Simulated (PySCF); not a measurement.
# C4H8O3Si: what the fields show

Input

```
{"job": {"kind": "uv", "xc": "CAM-B3LYP", "basis": "def2-SVPD", "nstates": 8, "ntriplets": 3}, "charge": 0, "multiplicity": 1}
C      3.089625     0.615258     0.328147
C      1.879150     0.128407    -0.398514
O      1.876348    -0.331937    -1.512605
C      0.570530     0.260278     0.411120
O      0.559581     0.718219     1.522101
C     -0.642003    -0.239447    -0.338715
O     -1.794519    -0.109260     0.410885
Si    -3.324492    -0.500010     0.034672
H      3.196184     0.056826     1.256408
H      2.943635     1.659038     0.600257
H      3.979265     0.503041    -0.284707
H     -0.707203     0.324730    -1.280283
H     -0.455566    -1.287796    -0.613329
H     -3.769376     0.235173    -1.153798
H     -3.434918    -1.932605    -0.258732
H     -3.973838    -0.090971     1.265682
```

Command:

```sh
OMP_NUM_THREADS=1 python probes_run.py task.json out
```

Geometry: GFN2-xTB.

Computed with CAM-B3LYP/def2-SVPD, SCF density, gas phase in PySCF.

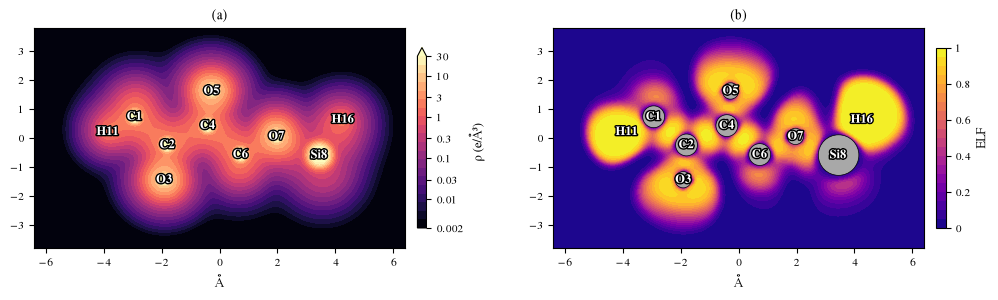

Figure 1. (a) total electron density; (b) electron localisation function on the plane of atoms C1, C2 and O3. Grey discs cover the atomic cores in the ELF map.

What do the fields say about this system?

Answer.
- The plane passes through C, O, Si and H nuclei.
- C–O (1.20 Å): ρ at the midpoint is about 3.4 e/Å³; the ELF peaks at about 0.90 between the atoms; a multiple bond.
- C–C (1.49 Å): the density is about 1.8 e/Å³ at the midpoint; the ELF peaks at about 0.95 between the atoms, as expected for a covalent bond.
- Si–O (1.62 Å): ρ at the midpoint is about 1.1 e/Å³; the ELF peaks at about 0.85 between the atoms: a polar covalent bond.
- C–H (1.09 Å): ρ at the midpoint is about 2 e/Å³; the ELF climbs to about 1 towards the hydrogen, as it does in any bond to H: a covalent bond by its length.
- C–O (1.38 Å): ρ is about 2.2 e/Å³ halfway, with its minimum of 1.8 e/Å³ about 0.5 Å from C; the ELF peaks at about 0.90 between the atoms: a polar covalent bond.
- The ELF also peaks beside O3, O7 and O5, away from the bonds: lone-pair regions.

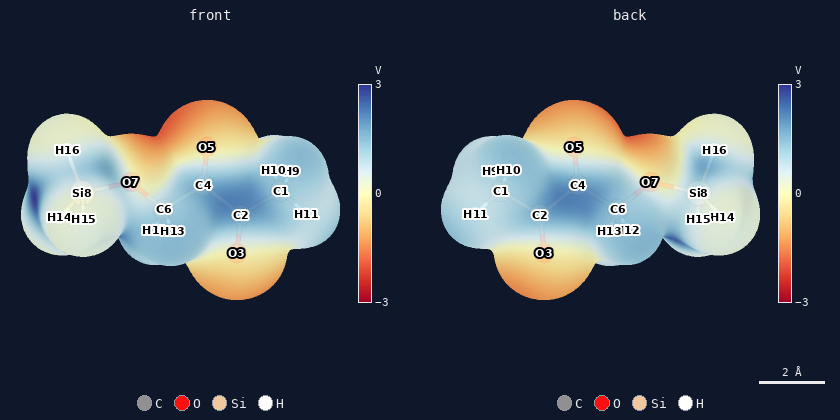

Figure 2. The molecular electrostatic potential painted on the density surface at 0.004 e/bohr³, seen from the front and from behind; the colour scale runs from red (negative) to blue (positive).

Describe the electrostatic potential map.

Answer. The most negative region (about −1.9 V) lies over O5 and O7, the most positive (about +2.7 V) over Si8.

Time and hardware: the TDDFT CAM-B3LYP/def2-SVPD run behind this (16 atoms in its input) took 2.1 min of wall time on one thread of Arm Neoverse N1, with a peak memory of 1.1 GiB. The host was shared, so the time is rough.
